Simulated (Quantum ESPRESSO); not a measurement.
# MnAs: energy over the lowest against total spin moment, fitted and tested on a withheld row

System: MnAs, 2 Mn and 2 As in the cell, space group P6_3/mmc. Cell as run: a = 3.720, b = 3.720, c = 5.700 Å, angles 90.0, 90.0, 120.0°, 4 atoms. From the study “E(M) of MnAs”.

Method: PBE; plane waves with GBRV 1.5 PBE potentials (Quantum ESPRESSO 7.5). Settings shared by all rows: cutoff 544.23 eV, 10×10×6 k-mesh, fermi-dirac occupations, smearing width 0.05 eV. All runs start parallel; opposed orders may lie lower.

The table, with one value held back:

| total spin moment (μB a cell) | energy over the lowest (meV a cell) |
| --- | --- |
| 0 | 1686 |
| 0.785 | 1615 |
| 1.571 | ? |
| 2.356 | 1171 |
| 3.142 | 878 |
| 3.927 | 583 |
| 4.712 | 308 |
| 5.498 | 94 |
| 6.283 | 2 |
| 6.3995 | 0 |
| 7.069 | 75 |
| 7.854 | 407 |
| 8.639 | 1109 |

Fit the rows given and predict the energy over the lowest at total spin moment = 1.571 μB a cell.

**Law.** Time reversal makes the energy at fixed moment even in the moment, so it is expanded as a Landau series in M². In symbols, E = c0 + c2 M² + c4 M⁴ + c6 M⁶, with energy over the lowest in meV a cell.

**Fit.** Least squares on 12 rows gives c0 = 1656.01, c2 = -87.571, c4 = 1.23 and c6 = -0.0021123.

| total spin moment (μB a cell) | computed | fit | computed − fit |
| --- | --- | --- | --- |
| 0 | 1686 | 1656.0 | 30.0 |
| 0.785 | 1615 | 1602.5 | 12.5 |
| 2.356 | 1171 | 1207.5 | -36.5 |
| 3.142 | 878 | 909.3 | -31.3 |
| 3.927 | 583 | 590.3 | -7.3 |
| 4.712 | 308 | 294.9 | 13.1 |
| 5.498 | 94 | 74.5 | 19.5 |
| 6.283 | 2 | -14.1 | 16.1 |
| 6.3995 | 0 | -12.5 | 12.5 |
| 7.069 | 75 | 87.9 | -12.9 |
| 7.854 | 407 | 438.6 | -31.6 |
| 8.639 | 1109 | 1093.4 | 15.6 |

The fit has a minimum at M = 6.3 μB a cell. 

**Prediction.** At total spin moment = 1.571 μB a cell the law predicts 1447.3 meV a cell. The computed value is 1429 meV a cell, 18.3 below the prediction (1.3 % of it). The row lies between fitted rows, so this is an interpolation. The miss is about equal to the rms residual of the fit, 22.0.

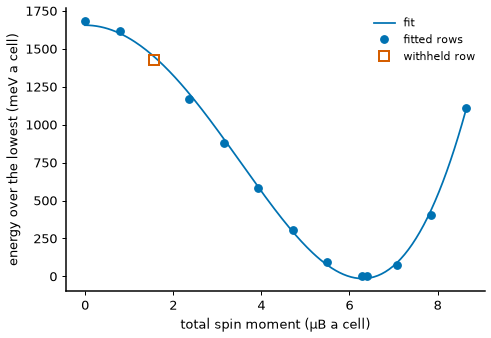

The rows, the fitted law and the withheld row.

Wall times in the study that this comes from, which may hold more runs than are used here (Quantum ESPRESSO's pw.x, SCF, PBE, spin-polarised, MnAs, 4 atoms, k-mesh 10×10×6, cutoff 544.2 eV): 13 runs, 38 to 62 s each, on 4 MPI ranks of Arm Neoverse V1, shared host.

[Hosts, paths, dates, database ids (printed as entryN), source tags and the programs' standing remarks are cut or masked in the printed files.]

[Where a cell is said to come from a database of computed structures, the database is the Materials Project.]
